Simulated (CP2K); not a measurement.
**CH4ClGeO (SMILES [CH3][Ge]([OH])[Cl]) at PM3**

Aim: the vertical ionisation energy of CH4ClGeO at PM3, from 2 runs. 

The results are computed with CP2K 2026.2.

3 further runs of the same task are left out: 3 that didn't finish.

### Step 1. The structure to begin with

CH4ClGeO has 8 atoms, charge 0, and is taken as a doublet. As SMILES, `[CH3][Ge]([OH])[Cl]`. The shape is that of a PBE0-D4/def2-TZVP optimisation. This is one conformer, not always the lowest.

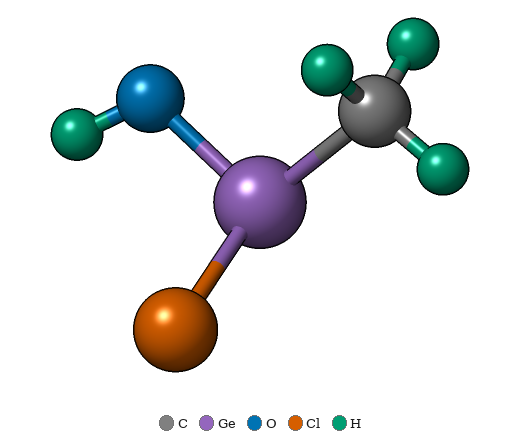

Viewed from a chosen angle; carbon grey, germanium purple, oxygen blue, chlorine orange, hydrogen teal.

### Step 2. A single-point energy at PM3

File mol.inp:

```
&GLOBAL
    PROJECT_NAME mol
    RUN_TYPE ENERGY
    PRINT_LEVEL MEDIUM
&END GLOBAL

&FORCE_EVAL
    METHOD QS
    &DFT
        CHARGE 0
        MULTIPLICITY 2
        UKS T
        &QS
            METHOD PM3
            EPS_DEFAULT 1.0E-10
            &SE
                &COULOMB
                    CUTOFF [angstrom] 50
                    RC_RANGE [angstrom] 0
                &END COULOMB
                &EXCHANGE
                    CUTOFF [angstrom] 50
                    RC_RANGE [angstrom] 0
                &END EXCHANGE
            &END SE
        &END QS
        &POISSON
            PERIODIC NONE
            POISSON_SOLVER ANALYTIC
        &END POISSON
        &SCF
            SCF_GUESS ATOMIC
            EPS_SCF 1.0E-07
            MAX_SCF 40
            &OT ON
                MINIMIZER DIIS
                PRECONDITIONER FULL_ALL
            &END OT
            &OUTER_SCF
                EPS_SCF 1.0E-07
                MAX_SCF 8
            &END OUTER_SCF
        &END SCF
        &PRINT
            &MOMENTS
                PERIODIC F
                REFERENCE COM
                MAX_MOMENT 1
            &END MOMENTS
            &MO_CUBES
                NLUMO 1
                NHOMO -1
                WRITE_CUBE F
            &END MO_CUBES
            &HIRSHFELD OFF
            &END HIRSHFELD
        &END PRINT
    &END DFT
    &SUBSYS
        &CELL
            ABC [angstrom] 12.2 14.3 12.5
            PERIODIC NONE
        &END CELL
        &COORD
            C      0.070000     1.235100    -0.045900
            Ge    -0.661500    -0.553500     0.272700
            O      0.714600    -1.504600     0.880000
            Cl    -1.247100    -1.432100    -1.639400
            H      0.419500     1.652400     0.898100
            H      0.906900     1.122600    -0.737600
            H     -0.694800     1.876200    -0.480900
            H      0.584600    -2.453200     0.797100
        &END COORD
        &TOPOLOGY
            &CENTER_COORDINATES
            &END CENTER_COORDINATES
        &END TOPOLOGY
    &END SUBSYS
&END FORCE_EVAL
```

Launch:

```console
$ OMP_NUM_THREADS=1 cp2k.psmp -i mol.inp > mol.out 2>&1
```

What it wrote:

```text
CP2K| version string:                                       CP2K version 2026.2
[...]
 GLOBAL| Method name                                                        CP2K
[...]
 GLOBAL| Run type                                                         ENERGY
[...]
                             - Atoms:                                          8
[...]
                             - Spherical basis functions:                     20
[...]
 Number of electrons:                                                         13
[...]
     1 OT DIIS     0.15E+00    0.0     0.19193313       -27.8287473364 -2.78E+01
[...]
    25 OT DIIS     0.15E+00    0.0     0.00000007       -32.3467202800 -2.61E-12
  *** SCF run converged in    25 steps ***
  Core-core repulsion energy [eV]:                           1271.51189986857503
  Core Hamiltonian energy [eV]:                             -1373.82045098014078
  Two-electron integral energy [eV]:                        -1555.78094185713894
  Electronic energy [eV]:                                   -2151.71092190871013
  Total energy [eV]:                                         -880.19902204013533
  Atomic reference energy [eV]:                               876.24480759061987
  Heat of formation [kcal/mol]:                               -91.18635867531684
[...]
 SE_DIPOLE| Moment [Debye]          0.26758601      -0.97791706      -1.71002345
 SE_DIPOLE| Derivative [a.u.]       0.00000000       0.00000000       0.00000000
 *** WARNING in qs_scf_post_se.F:140 :: Printing of MO cube files not ***
 *** implemented for Semi-Empirical method.                           ***
 ENERGY| Total FORCE_EVAL ( QS ) energy [hartree]            -32.346720280014743
[...]
```

Run time: 0.97 s. Hardware: 1 thread of Arm Neoverse V2, shared host.

### Step 3. The singlet cation, same level

File job.inp:

```
&GLOBAL
 PROJECT job
 RUN_TYPE ENERGY
 PRINT_LEVEL MEDIUM
&END GLOBAL
&FORCE_EVAL
 METHOD Quickstep
 &DFT
  CHARGE 1
  &QS
   METHOD PM3
   EPS_DEFAULT 1.0E-10
   &SE
    &COULOMB
     CUTOFF [angstrom] 50
     RC_RANGE [angstrom] 0
    &END COULOMB
    &EXCHANGE
     CUTOFF [angstrom] 50
     RC_RANGE [angstrom] 0
    &END EXCHANGE
   &END SE
  &END QS
  # cluster boundary conditions
  &POISSON
   PERIODIC NONE
   POISSON_SOLVER ANALYTIC
  &END POISSON
  &SCF
   SCF_GUESS ATOMIC
   EPS_SCF 1.0E-07
   MAX_SCF 40
   &OT
    MINIMIZER DIIS
    PRECONDITIONER FULL_ALL
   &END OT
   &OUTER_SCF
    EPS_SCF 1.0E-07
    MAX_SCF 8
   &END OUTER_SCF
  &END SCF
  # extra output
  &PRINT
   &MOMENTS
    PERIODIC F
    REFERENCE COM
    MAX_MOMENT 1
   &END MOMENTS
   &MO_CUBES
    NLUMO 1
    NHOMO -1
    WRITE_CUBE F
   &END MO_CUBES
   &HIRSHFELD OFF
   &END HIRSHFELD
  &END PRINT
 &END DFT
 &SUBSYS
  # box in angstrom
  &CELL
   ABC 12.2 14.3 12.5
   PERIODIC NONE
  &END CELL
  &COORD
   C      0.070000     1.235100    -0.045900
   Ge    -0.661500    -0.553500     0.272700
   O      0.714600    -1.504600     0.880000
   Cl    -1.247100    -1.432100    -1.639400
   H      0.419500     1.652400     0.898100
   H      0.906900     1.122600    -0.737600
   H     -0.694800     1.876200    -0.480900
   H      0.584600    -2.453200     0.797100
  &END COORD
  &TOPOLOGY
   &CENTER_COORDINATES
   &END CENTER_COORDINATES
  &END TOPOLOGY
 &END SUBSYS
&END FORCE_EVAL
```

Launch:

```console
$ OMP_NUM_THREADS=1 cp2k.psmp -i job.inp -o job.out
```

What it wrote:

```text
CP2K| version string:                                       CP2K version 2026.2
[...]
 GLOBAL| Method name                                                        CP2K
[...]
 GLOBAL| Run type                                                         ENERGY
[...]
                             - Atoms:                                          8
[...]
                             - Spherical basis functions:                     20
[...]
 Number of electrons:                                                         24
[...]
     1 OT DIIS     0.15E+00    0.0     0.38792995       -27.5698468987 -2.76E+01
[...]
    19 OT DIIS     0.15E+00    0.0     0.00000003       -32.0164802290 -9.45E-13
  *** SCF run converged in    19 steps ***
  Core-core repulsion energy [eV]:                           1271.51189986857503
  Core Hamiltonian energy [eV]:                             -1334.72129738090030
  Two-electron integral energy [eV]:                        -1616.00667146948626
  Electronic energy [eV]:                                   -2142.72463311564343
  Total energy [eV]:                                         -871.21273324706863
  Atomic reference energy [eV]:                               876.24480759061987
  Heat of formation [kcal/mol]:                               116.04240028715272
[...]
 SE_DIPOLE| Moment [Debye]          1.01018829      -0.92126399      -2.25464083
 SE_DIPOLE| Derivative [a.u.]       0.00000000       0.00000000       0.00000000
 *** WARNING in qs_scf_post_se.F:140 :: Printing of MO cube files not ***
 *** implemented for Semi-Empirical method.                           ***
 ENERGY| Total FORCE_EVAL ( QS ) energy [hartree]            -32.016480228996478
[...]
```

Run time: 0.56 s. Hardware: 1 thread of Arm Neoverse V2, shared host.

### Step 4. Summary of results

Level: PM3.

```
                                          quantity           value
                    doublet CH4ClGeO: total energy    -32.34672 Eh
                   doublet CH4ClGeO: dipole moment          1.99 D
               doublet CH4ClGeO: heat of formation  -91.2 kcal/mol
                      singlet cation: total energy    -32.01648 Eh
                 singlet cation: heat of formation  116.0 kcal/mol
vertical ionisation energy (to the singlet cation)        8.986 eV
```

In words: Removing an electron at fixed nuclei costs 8.99 eV (207 kcal/mol). Only the singlet of the ionised species was computed; a triplet could lie lower.
